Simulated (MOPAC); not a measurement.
## Frequency calculation of MoCl₂OF₂ (part 1 of 2)

The run: frequency calculation of MoCl₂OF₂, SMILES [O]=[Mo]([F])([F])([Cl])[Cl]. Method and program: PM6-DH+, closed shell, dispersion DH+ (MOPAC 23.2.5).

The geometry was optimised with PM6-DH+.

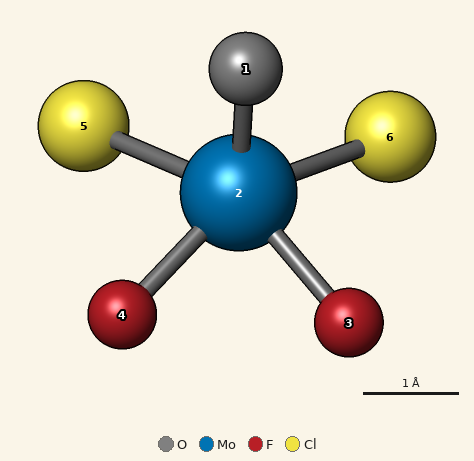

**Figure 1.** The structure (ball-and-stick view, seen at a tilt; atoms are numbered from 1 in the order of the input). Sticks mark near contacts.

**Input (job.mop)**
```
PM6-DH+ FORCE THERMO THREADS=1 AUX(PRECISION=6)
Cl2F2MoO frequencies

O     -0.861641 +1     0.151021 +1    -1.512416 +1
Mo    -0.076202 +1    -0.084834 +1    -0.067733 +1
F     -1.201171 +1    -0.742468 +1     1.260316 +1
F      0.597646 +1    -1.810177 +1     0.107981 +1
Cl     2.028759 +1     0.492575 +1    -0.665762 +1
Cl    -0.405401 +1     1.937408 +1     0.893552 +1
```

Run on 1 thread of Arm Neoverse V2, 128 GiB of memory available, shared host.

Launch command:
```bash
mopac job.mop
```

**Log**
```
MOPAC v23.2.5
PM6-DH+ CALCULATION RESULTS

 *  PM6-DH+    - CORRECT DISPERSION AND HYDROGEN BOND TERMS USING PM6-DH+
 *  FORCE      - FORCE CALCULATION SPECIFIED
 *  THREADS=1  - MULTI-THREADING NOT USED
 *  AUX        - OUTPUT AUXILIARY INFORMATION
 *  THERMO     - THERMODYNAMIC QUANTITIES TO BE CALCULATED
PM6-DH+ FORCE THERMO THREADS=1 AUX(PRECISION=6)
 Cl2F2MoO frequencies

   ATOM   CHEMICAL          X               Y               Z
  NUMBER   SYMBOL      (ANGSTROMS)     (ANGSTROMS)     (ANGSTROMS)

     1       O         -0.86164100  *   0.15102100  *  -1.51241600  *
     2      Mo         -0.07620200  *  -0.08483400  *  -0.06773300  *
     3       F         -1.20117100  *  -0.74246800  *   1.26031600  *
     4       F          0.59764600  *  -1.81017700  *   0.10798100  *
     5      Cl          2.02875900  *   0.49257500  *  -0.66576200  *
     6      Cl         -0.40540100  *   1.93740800  *   0.89355200  *

          CARTESIAN COORDINATES

    NO.       ATOM           X           Y           Z

     1         O         -0.8616      0.1510     -1.5124
     2        Mo         -0.0762     -0.0848     -0.0677
     3         F         -1.2012     -0.7425      1.2603
     4         F          0.5976     -1.8102      0.1080
     5        Cl          2.0288      0.4926     -0.6658
     6        Cl         -0.4054      1.9374      0.8936

 "Third-Generation Hydrogen-Bonding Corrections for Semiempirical QM Methods and Force Fields"

           Empirical Formula: O Mo F2 Cl2  =     6 atoms

      MOLECULAR POINT GROUP   :   Cs

      RHF CALCULATION, NO. OF DOUBLY OCCUPIED LEVELS = 20

          *********************************************
          *                                           *
          *                 WARNING                   *
          *                                           *
          *********************************************

          Dispersion parameters missing for Molybdenum

          *********************************************
          *                                           *
          *              END OF WARNING               *
          *                                           *
          *********************************************

          HEAT OF FORMATION =    -225.358647 KCALS/MOLE

          CARTESIAN COORDINATE DERIVATIVES

   NUMBER  ATOM         X            Y            Z

     1       O     -0.001177    -0.000158     0.001218
     2      Mo      0.000444     0.002730     0.000401
     3       F     -0.000163    -0.002163     0.001013
     4       F     -0.000447     0.000361    -0.001865
     5      Cl      0.000407     0.000567    -0.000919
     6      Cl      0.000930    -0.001350     0.000139

 DIPOLE           X         Y         Z       TOTAL
 POINT-CHG.    -0.822    -2.210    -2.139     3.183
 HYBRID         1.099     1.146     1.109     1.937
 SUM            0.278    -1.064    -1.030     1.507

          GRADIENT NORM =   0.00493

          MOLECULAR WEIGHT =  220.84

          ROTATIONAL CONSTANTS IN CM(-1)

          A =    0.06053461   B =    0.05433746   C =    0.03772334

           PRINCIPAL MOMENTS OF INERTIA IN UNITS OF 10**(-40)*GRAM-CM**2

          A =      462.4256   B =      515.1649   C =      742.0539

          ORIENTATION OF MOLECULE IN FORCE CALCULATION

    NO.       ATOM         X         Y         Z

     1          O      -1.7904    0.2016    0.1951
     2         Mo      -0.1292    0.2016    0.1951
     3          F       0.5873    1.9187    0.1951
     4          F       0.5872    0.2579    1.9113
     5         Cl       0.2640   -2.0252    0.2888
     6         Cl       0.2641    0.2222   -2.0336

    FIRST DERIVATIVES WILL BE USED IN THE CALCULATION OF SECOND DERIVATIVES

          ESTIMATED TIME TO COMPLETE CALCULATION =        0.42 SECONDS

    FOR POINT-GROUP Cs   THERE ARE   2 UNIQUE SYMMETRY FUNCTIONS.

 STEP:   1 TIME =     0.01 SECS, INTEGRAL =      0.01 TIME LEFT: 172799.98
 STEP:   2 TIME =     0.01 SECS, INTEGRAL =      0.02 TIME LEFT: 172799.96
 STEP:   3 TIME =     0.01 SECS, INTEGRAL =      0.04 TIME LEFT: 172799.95
 STEP:   4 TIME =     0.01 SECS, INTEGRAL =      0.05 TIME LEFT: 172799.94
 STEP:   5 TIME =     0.01 SECS, INTEGRAL =      0.06 TIME LEFT: 172799.93
 STEP:   6 TIME =     0.02 SECS, INTEGRAL =      0.07 TIME LEFT: 172799.91
 STEP:   7 TIME =     0.01 SECS, INTEGRAL =      0.09 TIME LEFT: 172799.90
 STEP:   8 TIME =     0.01 SECS, INTEGRAL =      0.10 TIME LEFT: 172799.89
 STEP:   9 TIME =     0.01 SECS, INTEGRAL =      0.11 TIME LEFT: 172799.88
 STEP:  10                       INTEGRAL =      0.11 TIME LEFT: 172799.88
 STEP:  11                       INTEGRAL =      0.11 TIME LEFT: 172799.88
 STEP:  12                       INTEGRAL =      0.11 TIME LEFT: 172799.88
 STEP:  13 TIME =     0.01 SECS, INTEGRAL =      0.12 TIME LEFT: 172799.87
 STEP:  14 TIME =     0.01 SECS, INTEGRAL =      0.12 TIME LEFT: 172799.86
 STEP:  15 TIME =     0.01 SECS, INTEGRAL =      0.13 TIME LEFT: 172799.86
 STEP:  16                       INTEGRAL =      0.13 TIME LEFT: 172799.86
 STEP:  17                       INTEGRAL =      0.13 TIME LEFT: 172799.86
 STEP:  18                       INTEGRAL =      0.13 TIME LEFT: 172799.86

(To convert to Hartree/Bohr^2, multiply by (10^(-21) x N x a0^2)/(4.184 x 627.51) =  0.0642)

           FORCE MATRIX IN MILLIDYNES/ANGSTROM

                  O  1      Mo  2       F  3       F  4      Cl  5      Cl  6
 ------------------------------------------------------------------------------
     O    1   7.172438
    Mo    2   7.205792  12.196634
     F    3   0.159197   3.481465   3.727487
     F    4   0.159789   3.480078   0.199408   3.727487
    Cl    5   0.284880   2.009033   0.155721   0.549684   2.375317
    Cl    6   0.284906   2.008552   0.549497   0.155667   0.347917   2.375317

          HEAT OF FORMATION =    -225.358647 KCALS/MOLE

          ZERO POINT ENERGY       5.870 KCAL/MOL

           NORMAL COORDINATE ANALYSIS (Total motion = 1 Angstrom)

   Root No.       1         2         3         4         5         6         7         8

                 1 A"      1 A'      2 A'      2 A"      3 A'      3 A"      4 A'      4 A"

                  71.2      95.7     151.7     189.4     204.2     213.7     218.7     343.6

           1   -0.0000   -0.0076    0.1325   -0.0000    0.0105   -0.0000    0.0559    0.0000
           2   -0.0070   -0.0302    0.0052   -0.1477    0.2869   -0.3035   -0.1605    0.0392
           3    0.0073   -0.0292    0.0051    0.1526    0.2777    0.3136   -0.1553   -0.0405
           4   -0.0000   -0.0056    0.1194   -0.0000    0.0076    0.0000    0.0534   -0.0000
           5   -0.0016   -0.0684   -0.0122   -0.0424   -0.0338    0.0598    0.0111   -0.0729
           6    0.0017   -0.0662   -0.0118    0.0438   -0.0327   -0.0618    0.0107    0.0754
           7   -0.3242    0.0641   -0.1911    0.0383   -0.1100    0.0653   -0.0035   -0.0725
           8    0.1272   -0.0976    0.1190   -0.0319   -0.0109    0.0305    0.0277   -0.1248
           9    0.0235    0.1904   -0.0844   -0.2314    0.1460    0.1147    0.2183    0.0294
          10    0.3242    0.0641   -0.1911   -0.0383   -0.1100   -0.0653   -0.0035    0.0725
          11   -0.0277    0.1871   -0.0804    0.2323    0.1455   -0.1156    0.2191   -0.0253
          12   -0.1264   -0.1038    0.1217    0.0243   -0.0157   -0.0267    0.0206    0.1257
          13   -0.1397   -0.0251   -0.0890   -0.0813    0.0463   -0.0645   -0.0830   -0.0355
          14   -0.0357   -0.0481   -0.0635   -0.0214   -0.0368    0.0674    0.0172    0.2698
          15    0.0112    0.2005    0.0755   -0.0947   -0.0722    0.0445   -0.1077    0.0008
          16    0.1397   -0.0251   -0.0890    0.0813    0.0463    0.0645   -0.0830    0.0355
          17   -0.0100    0.1988    0.0734    0.0954   -0.0734   -0.0467   -0.1071   -0.0097
          18    0.0361   -0.0547   -0.0659    0.0182   -0.0344   -0.0659    0.0207   -0.2696

   Root No.       9        10        11        12

                 5 A'      5 A"      6 A'      7 A'

                 410.8     614.8     647.0     945.5

           1    0.0275    0.0000   -0.0782    0.7979
           2    0.0404    0.0173    0.0162    0.0004
           3    0.0391   -0.0179    0.0157    0.0004
           4    0.0447   -0.0000   -0.0463   -0.1407
           5   -0.1080   -0.0794   -0.0695   -0.0063
           6   -0.1045    0.0821   -0.0672   -0.0061
           7   -0.0401    0.1364    0.1422    0.0151
           8   -0.0372    0.3582    0.3573    0.0161
           9   -0.0523    0.0258    0.0190    0.0007
          10   -0.0401   -0.1363    0.1422    0.0151
          11   -0.0535   -0.0375    0.0307    0.0012
          12   -0.0355   -0.3572    0.3565    0.0161
          13   -0.0452   -0.0012    0.0041    0.0023
          14    0.3114    0.0455   -0.0185    0.0081
          15    0.0009    0.0087   -0.0081   -0.0007
          16   -0.0452    0.0012    0.0041    0.0023
          17    0.0112   -0.0102   -0.0087   -0.0004
          18    0.3112   -0.0452   -0.0182    0.0081

           MASS-WEIGHTED COORDINATE ANALYSIS (NORMAL COORDINATES)

   Root No.       1         2         3         4         5         6         7         8

                 1 A"      1 A'      2 A'      2 A"      3 A'      3 A"      4 A'      4 A"

                  71.2      95.7     151.7     189.4     204.2     213.7     218.7     343.6

           1   -0.0000   -0.0125    0.2340   -0.0000    0.0195   -0.0000    0.1076    0.0000
           2   -0.0114   -0.0499    0.0093   -0.2834    0.5316   -0.5317   -0.3090    0.0584
           3    0.0117   -0.0483    0.0090    0.2929    0.5144    0.5495   -0.2990   -0.0604
           4   -0.0000   -0.0227    0.5166   -0.0000    0.0343    0.0000    0.2517   -0.0000
           5   -0.0065   -0.2768   -0.0527   -0.1993   -0.1532    0.2566    0.0523   -0.2666
           6    0.0067   -0.2678   -0.0510    0.2059   -0.1482   -0.2652    0.0506    0.2755
           7   -0.5714    0.1155   -0.3680    0.0801   -0.2220    0.1246   -0.0074   -0.1179
           8    0.2242   -0.1759    0.2291   -0.0668   -0.0220    0.0582    0.0582   -0.2029
           9    0.0414    0.3430   -0.1624   -0.4839    0.2946    0.2189    0.4580    0.0479
          10    0.5714    0.1155   -0.3680   -0.0800   -0.2220   -0.1246   -0.0074    0.1179
          11   -0.0487    0.3370   -0.1548    0.4858    0.2938   -0.2207    0.4597   -0.0412
          12   -0.2227   -0.1870    0.2344    0.0508   -0.0316   -0.0510    0.0431    0.2044
          13   -0.3364   -0.0617   -0.2341   -0.2322    0.1278   -0.1682   -0.2378   -0.0789
          14   -0.0860   -0.1184   -0.1670   -0.0610   -0.1016    0.1759    0.0492    0.5995
          15    0.0270    0.4933    0.1985   -0.2706   -0.1992    0.1162   -0.3086    0.0018
          16    0.3364   -0.0617   -0.2341    0.2322    0.1278    0.1682   -0.2378    0.0790
          17   -0.0241    0.4892    0.1930    0.2724   -0.2024   -0.1219   -0.3068   -0.0215
          18    0.0869   -0.1345   -0.1734    0.0521   -0.0950   -0.1719    0.0593   -0.5991

   Root No.       9        10        11        12

                 5 A'      5 A"      6 A'      7 A'

                 410.8     614.8     647.0     945.5

           1    0.0354    0.0000   -0.1194    0.9169
           2    0.0521    0.0261    0.0247    0.0005
           3    0.0504   -0.0270    0.0239    0.0005
           4    0.1409   -0.0000   -0.1730   -0.3960
           5   -0.3403   -0.2936   -0.2596   -0.0179
           6   -0.3293    0.3034   -0.2512   -0.0173
           7   -0.0562    0.2243    0.2364    0.0189
           8   -0.0522    0.5893    0.5941    0.0202
           9   -0.0733    0.0424    0.0316    0.0009
          10   -0.0562   -0.2243    0.2364    0.0189
          11   -0.0750   -0.0617    0.0511    0.0015
          12   -0.0498   -0.5876    0.5928    0.0202
          13   -0.0866   -0.0027    0.0093    0.0039
          14    0.5966    0.1022   -0.0420    0.0138
          15    0.0018    0.0196   -0.0185   -0.0012
          16   -0.0866    0.0027    0.0093    0.0039
          17    0.0214   -0.0230   -0.0199   -0.0007
          18    0.5962   -0.1015   -0.0414    0.0139

          DESCRIPTION OF VIBRATIONS

 VIBRATION          1    1A"         ATOM PAIR     ENERGY CONTRIBUTION    RADIAL
 FREQUENCY            71.16         Mo2 -- F 4         +38.9% ( 85.3%)      0.0%
 TRANSITION DIPOLE   0.2944         Mo2 -- F 3         +38.9% ( 85.3%)      0.0%
 TRAVEL (Ang.)       0.3822         Mo2 -- Cl5         +11.1% ( 45.5%)      0.4%
 REDUCED MASS        6.4872         Mo2 -- Cl6         +11.1% ( 45.5%)      0.4%
 EFFECTIVE MASS     23.1822
 FORCE CONSTANT      0.0194

 VIBRATION          2    1A'         ATOM PAIR     ENERGY CONTRIBUTION    RADIAL
 FREQUENCY            95.72         Mo2 -- Cl5         +21.8% (128.3%)      2.8%
 TRANSITION DIPOLE   1.6382         Mo2 -- Cl6         +21.8% (128.3%)      2.8%
 TRAVEL (Ang.)       0.2975         O 1 -- Mo2         +20.0% (123.0%)      0.1%
 REDUCED MASS        7.9588         Mo2 -- F 4         +18.2% (117.0%)      5.3%
 EFFECTIVE MASS     77.4307         Mo2 -- F 3         +18.2% (117.0%)      5.3%
 FORCE CONSTANT      0.0430

 VIBRATION          3    2A'         ATOM PAIR     ENERGY CONTRIBUTION    RADIAL
 FREQUENCY           151.69         Mo2 -- F 4         +24.5% (144.3%)      0.7%
 TRANSITION DIPOLE   1.2074         Mo2 -- F 3         +24.5% (144.3%)      0.7%
 TRAVEL (Ang.)       0.2113         Mo2 -- Cl6         +23.1% (140.0%)      0.0%
 REDUCED MASS        9.9608         Mo2 -- Cl5         +23.1% (140.0%)      0.0%
 EFFECTIVE MASS     97.2418
 FORCE CONSTANT      0.1350

 VIBRATION          4    2A"         ATOM PAIR     ENERGY CONTRIBUTION    RADIAL
 FREQUENCY           189.44         Mo2 -- F 4         +25.2% ( 61.5%)      4.7%
 TRANSITION DIPOLE   1.9124         Mo2 -- F 3         +25.2% ( 61.5%)      4.7%
 TRAVEL (Ang.)       0.2787         O 1 -- Mo2         +16.7% ( 50.2%)      0.0%
 REDUCED MASS        4.5838         Mo2 -- Cl6         +16.4% ( 49.7%)     12.8%
 EFFECTIVE MASS     32.4494         Mo2 -- Cl5         +16.4% ( 49.7%)     12.8%
 FORCE CONSTANT      0.0969

 VIBRATION          5    3A'         ATOM PAIR     ENERGY CONTRIBUTION    RADIAL
 FREQUENCY           204.17         O 1 -- Mo2         +55.8% ( 81.7%)      0.0%
 TRANSITION DIPOLE   0.6949         Mo2 -- F 3         +13.2% ( 39.8%)      0.2%
 TRAVEL (Ang.)       0.2341         Mo2 -- F 4         +13.2% ( 39.8%)      0.2%
 REDUCED MASS        6.0257         Mo2 -- Cl5          +8.9% ( 32.6%)      9.6%
 EFFECTIVE MASS     23.6082
 FORCE CONSTANT      0.1480
```

Timing: the MOPAC run behind this (6 atoms in its input) took 0.19 s (wall time) on one thread of Arm Neoverse V2. The machine was shared with other jobs.
